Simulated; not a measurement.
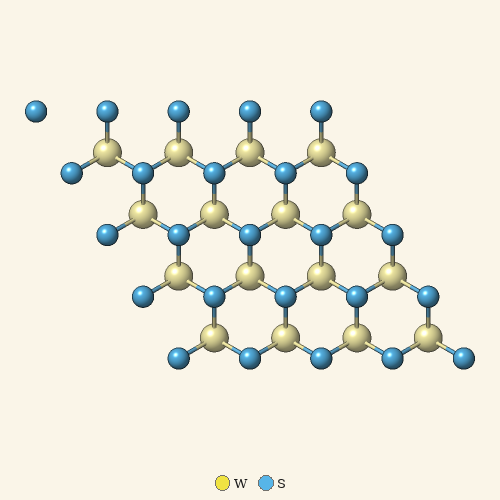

The system is F on a two-dimensional sheet of WS₂ of the 1H type (12 atoms of substrate and one adsorbate in a 2 × 2 cell); the picture shows it without the atoms that are moved over the map. F is moved over the surface cell; relaxed at each place: the height of the adsorbate's atoms; substrate rigid; the origin of the map has the adsorbate above S5. Places are given modulo a cell vector. The map is drawn in real space over the plane of the surface. The scan uses a 6 × 6 grid; 10 points were computed and 26 follow by symmetry. Places are given in fractions of the 1 × 1 surface cell. Energies are in eV, from the lowest grid point. The magnetic moment jumps between some neighbouring points. Method: DFT PBE+D3(BJ), scalar-relativistic, plane waves, PAW. Settings: cutoff 420 eV, k-mesh 6×6×1, gaussian smearing 0.05 eV, spin-polarised.

Range: position of F13 along the first surface vector from 0.000 to 0.833; position of F13 along the second surface vector from 0.000 to 0.833.

Q: What landscape does the calculation give?

A: The lowest grid point is at the top site over a surface S atom, (0/6, 0/6) of the cell vectors. The highest grid point, a threefold hollow over a second-layer W atom, (4/6, 2/6) of the cell vectors, lies 0.579 eV above the lowest. At the lowest point the adsorbate has 1 S at 1.82 Å as nearest neighbours, at the highest 3 S at 2.59 Å. Its relaxed height above the top atom is 1.82 Å at the lowest and 1.83 Å at the highest point.

```tsv
second ↓, first →	0/6	1/6	2/6	3/6	4/6	5/6
5/6	0.005	0.036	0.277	0.277	0.036	0.005
4/6	0.136	0.277	0.390	0.277	0.136	0.106
3/6	0.422	0.277	0.277	0.422	0.392	0.392
2/6	0.136	0.036	0.136	0.392	0.579	0.392
1/6	0.005	0.005	0.106	0.392	0.392	0.106
0/6	0.000	0.005	0.136	0.422	0.136	0.005
```

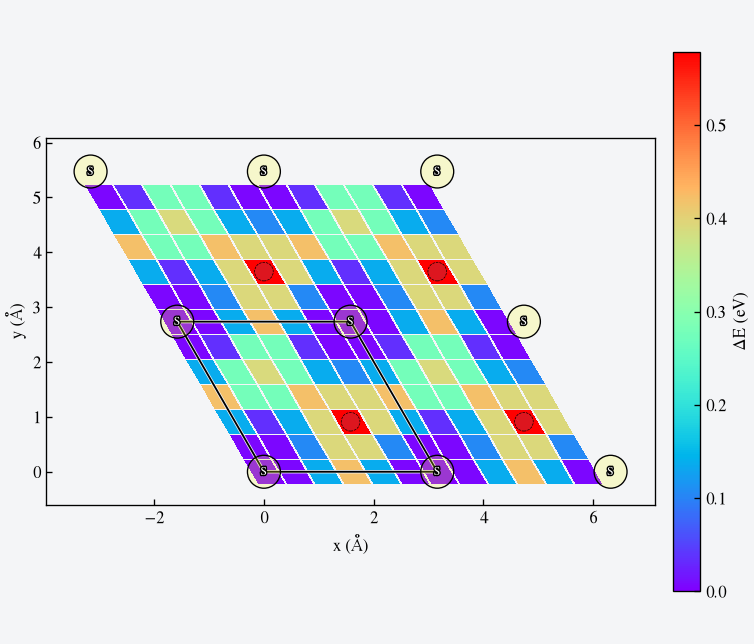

The picture shows one coloured cell a grid point, labelled circles for the atoms of the top layer and small ones for the second layer, the outline of one cell of the 2 × 2 shown.

Time for the 10 points that were run: 41 min on 4 threads of Arm Neoverse V1, with other jobs on the host.

PAW datasets: the set soft_1.
